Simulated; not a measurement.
# H₂ on a two-dimensional sheet of SiGe of the honeycomb type: a line through an energy map

How does the energy of H₂ on a two-dimensional sheet of SiGe of the honeycomb type (8 atoms of substrate and one adsorbate in a 2 × 2 cell) vary with height of the H2 axis above the plane of Si1, at distance H9-H10 = 1.181 Å?

Program: an electronic-structure code. Level of theory: DFT PBE+D3(BJ), scalar-relativistic, plane waves, PAW. These are calculated values, not measurements.

8 further runs of the same task are left out: 8 set aside as unsound or not needed. Runs told in other sessions of the task aren't counted.

### 1 The starting structure

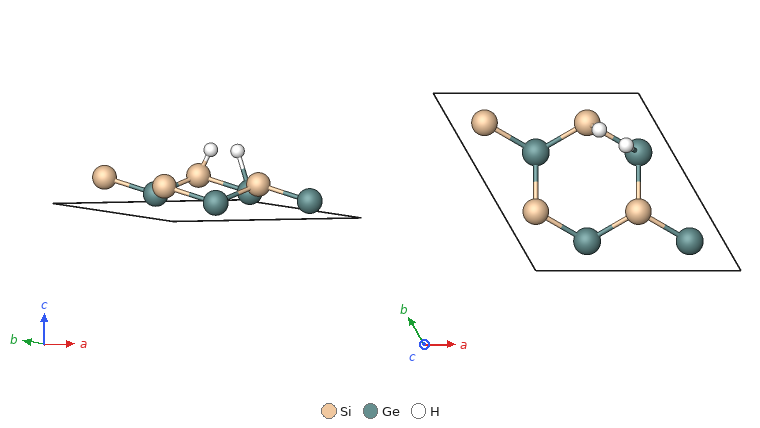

Start, viewed from the side (left, normal up) and from above (right); silicon light orange, germanium teal, hydrogen white; 1×1 surface cells, with atoms on the cell's edges repeated; the outline under the slab is one cell, and the vacuum is left out.

Coordinates:

```cif
data_structure
_symmetry_space_group_name_H-M 'Cm'
_symmetry_Int_Tables_number 8
_cell_length_a 13.5815
_cell_length_b 7.8413
_cell_length_c 18.5880
_cell_angle_alpha 90.000
_cell_angle_beta 90.000
_cell_angle_gamma 90.000
_cell_volume 1979.57
loop_
_atom_site_label
_atom_site_type_symbol
_atom_site_symmetry_multiplicity
_atom_site_Wyckoff_symbol
_atom_site_fract_x
_atom_site_fract_y
_atom_site_fract_z
_atom_site_occupancy
Si1 Si 2 a 0.16667 0.00000 0.24683 1
Si2 Si 4 b 0.91667 0.25000 0.24683 1
Si3 Si 2 a 0.16667 0.50000 0.24683 1
Ge1 Ge 2 a 0.33333 0.00000 0.21519 1
Ge2 Ge 4 b 0.08333 0.25000 0.21519 1
Ge3 Ge 2 a 0.33333 0.50000 0.21519 1
H1 H 2 a 0.20652 0.50000 0.30547 1
H2 H 2 a 0.29348 0.50000 0.30547 1
```

This is the geometry of the first run shown, built on a cell relaxed beforehand with the same method.

### 2 Plan of the line

Atoms count from 1 in the order of the input.

H2 lies flat over one site of a rigid substrate while its bond length and height are varied.

First coordinate, distance H9-H10: 8 values from 0.650 to 2.650 Å. Second coordinate, height of the H2 axis above the plane of Si1: 9 values from 0.45 to 3.60 Å.

Nothing else is relaxed. Points are written as (first, second).

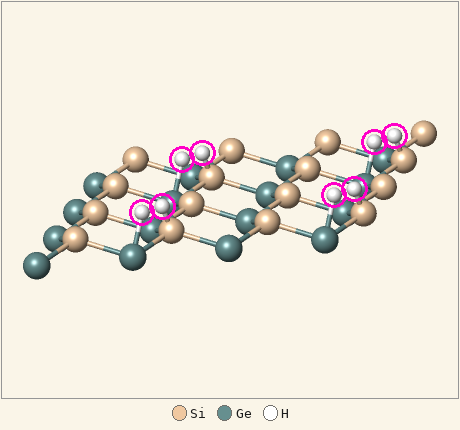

The geometry at (1.181 Å, 1.09 Å). Rings mark the moved atoms.

### 3 Grid point (1.181 Å, 1.09 Å)

A dipole layer in the vacuum cancels the field that periodic copies would set up if the slab's two faces differ.

Input file input.yaml:

```yaml
crystal:
  lattice:
    - [7.8413017966, -1.0e-10, 0.0]
    - [-3.9206508982, 6.7907665546, 0.0]
    - [0.0, 0.0, 18.5880098198]
  atoms:
    - { symbol: Si, position: [0.1666666667, 0.3333333333, 0.2468263071] }
    - { symbol: Si, position: [0.1666666667, 0.8333333333, 0.2468263071] }
    - { symbol: Si, position: [0.6666666667, 0.3333333333, 0.2468263071] }
    - { symbol: Si, position: [0.6666666667, 0.8333333333, 0.2468263071] }
    - { symbol: Ge, position: [0.3333333333, 0.1666666667, 0.2151924837] }
    - { symbol: Ge, position: [0.3333333333, 0.6666666667, 0.2151924837] }
    - { symbol: Ge, position: [0.8333333333, 0.1666666667, 0.2151924837] }
    - { symbol: Ge, position: [0.8333333333, 0.6666666667, 0.2151924837] }
    - { symbol: H, position: [0.7065218451, 0.7934781549, 0.3054662589] }
    - { symbol: H, position: [0.7934781549, 0.7065218451, 0.3054662589] }
basis:
  ecutwfc: 420
kpoints:
  mp_grid: { grid: [6, 6, 1] }
hamiltonian:
  xc: pbe
  pseudopotentials: { kind: paw, paw: { folder: soft_1 } }
  dispersion: d3bj
scf:
  occupations: { method: gaussian, width: 0.1 }
output:
  forces: true
  eigenvalues: true
efield:
  axis: 3
  dipole_correction: true
  ramp_width: 0.04
```

Launch:

```sh
> dft run input.yaml --threads 1 --pin off --max-ram 3072MiB --backend cpu --events-out ev --progress --plain --runs-dir out
```

The log of the run, shortened:

```text
Warning: RAYON_NUM_THREADS=1 ignored (pool sized by the plan → 1); use --threads N
[...]
Pseudopotentials: kind: paw
Pseudopotential: Si, paw, valence charge 4, recommended cutoff 420 eV (normal), <dir>
Pseudopotential: Ge, paw, valence charge 14, recommended cutoff 420 eV (normal), <dir>
Pseudopotential: H, paw, valence charge 1, recommended cutoff 420 eV (normal), <dir>
Functional definition: PBE
[...]
Crystal: 10 atoms, lattice volume = 989.783 Å³
Basis set: ecut = 420 eV, 19293 PW (Γ), exchange–correlation on 108×108×250 points (8 copies of the dense FFT grid, shifted against one another)
Bands: 47, of which v1, the nominal top of the filled ones, is band 37 counted from 1 (36 counted from 0)
Symmetry: 2 space group operations
Space group: Cm (ITA 8), of the structure as read, at distance tolerance 1.0e-4 Å
k-points: 13 of 36 (time reversal used)
[...]
SCF iter   1: F=—  HF=-19750.406196 eV  |F-HF|=—  |Δ(HF+E_count)|=         —  Δρ=2.38e-2  dr2=6.18e0  ethr=3.10e-3  p=-0.000 e·Å  D=-1.44e-7 V/Å  ΔV_dip=0.00 eV  dr2_dipole=2.00e-2  V_vac-E_F(+/−)=5.90/5.90 eV  ⟨swp⟩=12.9  Hψ=3501  notcnv=0
[...]
SCF iter   9: F=-19748.610992 eV  HF=-19748.610992 eV  |F-HF|=3.11e-7  |Δ(HF+E_count)|=   5.79e-7  Δρ=2.03e-6  dr2=6.88e-8  ethr=1.35e-10  p=0.018 e·Å  D=3.28e-3 V/Å  ΔV_dip=-0.06 eV  dr2_dipole=3.44e-10  V_vac-E_F(+/−)=4.43/4.49 eV  ⟨swp⟩=20.4  Hψ=3923  notcnv=0
[...]
SCF converged after 9 iterations
Free energy (F): -19748.610992 eV
[...]
E sigma→0 (E₀):  -19748.606198 eV
Entropy (-TS):   -0.009589 eV (-0.959 meV/atom)
Fermi energy:    -2.373142 eV
Dipole field:    D = 0.003266 V/Å  (p = 0.017867 e·Å, saw-weighted, corrected)
Work function:   Φ+ = 4.4284 eV   Φ− = 4.4892 eV
Levels:          The Fermi level and band energies are counted from a zero that moves with the ramp; work functions are not
[...]
--- Forces (eV/Å), atoms counted from 1 ---
  atom   1  Si    -0.01216888     0.00702571     0.02602943
  atom   2  Si     0.51929471     0.06835873    -0.05582674
  atom   3  Si     0.20044695    -0.48390177    -0.05582674
  atom   4  Si    -3.80078051     2.19438165    -7.68164876
  atom   5  Ge    -0.02923232     0.01687729    -0.11121826
  atom   6  Ge    -0.58640652    -0.20776342    -0.22259022
  atom   7  Ge    -0.11327486     0.61172466    -0.22259022
  atom   8  Ge     0.79590291    -0.45951476    -0.10041792
[...]
--- Band table (eV; the first three rows and the last of 13) ---
[...]
```

Wall time 29 s (1 thread of Intel Xeon 6975P-C (Granite Rapids), shared host); peak memory 1 GiB.

From the log: work function 4.43 eV (top face), 4.49 eV (bottom face); gap on the mesh 0.06 eV, too small against the smearing to count; dipole along +c 0.018 e·Å per cell.

### 4 Point (1.181 Å, 1.41 Å)

input.yaml: that of step 3 with these lines changed.

```diff
@@ -14,4 +14,4 @@
     - { symbol: Ge, position: [0.8333333333, 0.6666666667, 0.2151924837] }
-    - { symbol: H, position: [0.7065218451, 0.7934781549, 0.3054662589] }
-    - { symbol: H, position: [0.7934781549, 0.7065218451, 0.3054662589] }
+    - { symbol: H, position: [0.7065218451, 0.7934781549, 0.3226816576] }
+    - { symbol: H, position: [0.7934781549, 0.7065218451, 0.3226816576] }
 basis:
```

Launch:

```sh
> dft run input.yaml --threads 1 --pin off --max-ram 3072MiB --backend cpu --events-out ev --progress --plain --runs-dir out
```

The log of the run, shortened:

```text
[...]
SCF converged after 9 iterations
Free energy (F): -19749.780198 eV
[...]
E sigma→0 (E₀):  -19749.776259 eV
Entropy (-TS):   -0.007876 eV (-0.788 meV/atom)
Fermi energy:    -2.457238 eV
Dipole field:    D = 0.001147 V/Å  (p = 0.006273 e·Å, saw-weighted, corrected)
Work function:   Φ+ = 4.5438 eV   Φ− = 4.5651 eV
Levels:          The Fermi level and band energies are counted from a zero that moves with the ramp; work functions are not
[...]
--- Forces (eV/Å), atoms counted from 1 ---
  atom   1  Si    -0.04782318     0.02761073     0.06084671
  atom   2  Si     0.23921107     0.06303743     0.03196448
  atom   3  Si     0.06501352    -0.23868158     0.03196448
  atom   4  Si    -0.66359956     0.38312938    -0.23461753
  atom   5  Ge     0.01777011    -0.01025958    -0.14181467
  atom   6  Ge    -0.39968202    -0.22238043    -0.22533002
  atom   7  Ge    -0.00725391     0.45732500    -0.22533002
  atom   8  Ge     0.77094202    -0.44510358     0.13737929
[...]
--- Band table (eV; the first three rows and the last of 13) ---
[...]
```

Wall time 30 s (1 thread of Intel Xeon 6975P-C (Granite Rapids), shared host); peak memory 1 GiB.

Read from this run: work function 4.54 eV (top face), 4.57 eV (bottom face); dipole along +c 0.006 e·Å per cell.

### 5 Point (1.181 Å, 1.73 Å)

input.yaml: that of step 4 with these lines changed.

```diff
@@ -14,4 +14,4 @@
     - { symbol: Ge, position: [0.8333333333, 0.6666666667, 0.2151924837] }
-    - { symbol: H, position: [0.7065218451, 0.7934781549, 0.3226816576] }
-    - { symbol: H, position: [0.7934781549, 0.7065218451, 0.3226816576] }
+    - { symbol: H, position: [0.7065218451, 0.7934781549, 0.3398970563] }
+    - { symbol: H, position: [0.7934781549, 0.7065218451, 0.3398970563] }
 basis:
```

Launch:

```sh
> dft run input.yaml --threads 1 --pin off --max-ram 3072MiB --backend cpu --events-out ev --progress --plain --runs-dir out
```

The log of the run, shortened:

```text
Warning: RAYON_NUM_THREADS=1 ignored (pool sized by the plan → 1); use --threads N
[...]
[... 5 set-up lines as earlier in the session ...]
[...]
Crystal: 10 atoms, lattice volume = 989.783 Å³
Basis set: ecut = 420 eV, 19293 PW (Γ), exchange–correlation on 108×108×250 points (8 copies of the dense FFT grid, shifted against one another)
Bands: 47, of which v1, the nominal top of the filled ones, is band 37 counted from 1 (36 counted from 0)
[... 2 set-up lines as earlier in the session ...]
k-points: 13 of 36 (time reversal used)
[...]
SCF converged after 10 iterations
Free energy (F): -19749.791997 eV
[...]
E sigma→0 (E₀):  -19749.785746 eV
Entropy (-TS):   -0.012501 eV (-1.250 meV/atom)
Fermi energy:    -2.441605 eV
Dipole field:    D = 0.000212 V/Å  (p = 0.001161 e·Å, saw-weighted, corrected)
Work function:   Φ+ = 4.5549 eV   Φ− = 4.5588 eV
Levels:          The Fermi level and band energies are counted from a zero that moves with the ramp; work functions are not
[...]
--- Forces (eV/Å), atoms counted from 1 ---
  atom   1  Si    -0.00303640     0.00175307     0.08186241
  atom   2  Si    -0.13854646    -0.03973442     0.04414103
  atom   3  Si    -0.03486221     0.13985196     0.04414103
  atom   4  Si    -0.38225068     0.22069253     0.13597952
  atom   5  Ge    -0.00329761     0.00190388    -0.04515546
  atom   6  Ge    -0.07535361    -0.11192470    -0.16283004
  atom   7  Ge     0.05925283     0.12122049    -0.16283004
  atom   8  Ge     0.72213230    -0.41692328    -0.41927129
[...]
--- Band table (eV; the first three rows and the last of 13) ---
[...]
```

Wall time 26 s (1 thread of Intel Xeon 6975P-C (Granite Rapids), shared host); peak memory 1 GiB.

This gives work function 4.55 eV; gap on the mesh 0.10 eV, too small against the smearing to count.

### 6 Grid point (1.181 Å, 2.05 Å)

input.yaml: that of step 5 with these lines changed.

```diff
@@ -14,4 +14,4 @@
     - { symbol: Ge, position: [0.8333333333, 0.6666666667, 0.2151924837] }
-    - { symbol: H, position: [0.7065218451, 0.7934781549, 0.3398970563] }
-    - { symbol: H, position: [0.7934781549, 0.7065218451, 0.3398970563] }
+    - { symbol: H, position: [0.7065218451, 0.7934781549, 0.357112455] }
+    - { symbol: H, position: [0.7934781549, 0.7065218451, 0.357112455] }
 basis:
```

Launch:

```sh
> dft run input.yaml --threads 1 --pin off --max-ram 3072MiB --backend cpu --events-out ev --progress --plain --runs-dir out
```

The log of the run, shortened:

```text
Warning: RAYON_NUM_THREADS=1 ignored (pool sized by the plan → 1); use --threads N
[...]
[... 5 set-up lines as earlier in the session ...]
[...]
Crystal: 10 atoms, lattice volume = 989.783 Å³
Basis set: ecut = 420 eV, 19293 PW (Γ), exchange–correlation on 108×108×250 points (8 copies of the dense FFT grid, shifted against one another)
Bands: 47, of which v1, the nominal top of the filled ones, is band 37 counted from 1 (36 counted from 0)
[... 2 set-up lines as earlier in the session ...]
k-points: 13 of 36 (time reversal used)
[...]
SCF converged after 10 iterations
Free energy (F): -19749.995471 eV
[...]
E sigma→0 (E₀):  -19749.995434 eV
Entropy (-TS):   -0.000074 eV (-0.007 meV/atom)
Fermi energy:    -2.485605 eV
Dipole field:    D = -0.003978 V/Å  (p = -0.021761 e·Å, saw-weighted, corrected)
Work function:   Φ+ = 4.6416 eV   Φ− = 4.5677 eV
Levels:          The Fermi level and band energies are counted from a zero that moves with the ramp; work functions are not
[...]
--- Forces (eV/Å), atoms counted from 1 ---
  atom   1  Si     0.01020317    -0.00589080     0.06130068
  atom   2  Si    -0.18165679    -0.07674789     0.01401562
  atom   3  Si    -0.02436277     0.19569334     0.01401562
  atom   4  Si    -0.18515762     0.10690080    -0.01930500
  atom   5  Ge    -0.02719570     0.01570145     0.02060738
  atom   6  Ge     0.06643635    -0.01322658    -0.07004659
  atom   7  Ge     0.04467273    -0.05092227    -0.07004659
  atom   8  Ge     0.35423582    -0.20451815    -0.48654884
[...]
--- Band table (eV; the first three rows and the last of 13) ---
[...]
```

Wall time 34 s (1 thread of Intel Xeon 6975P-C (Granite Rapids), shared host); peak memory 1 GiB.

From the log: gap on the mesh 0.47 eV (a mesh can miss band crossings, so it may be none); dipole along +c -0.022 e·Å per cell.

[end of part 1 of 2]
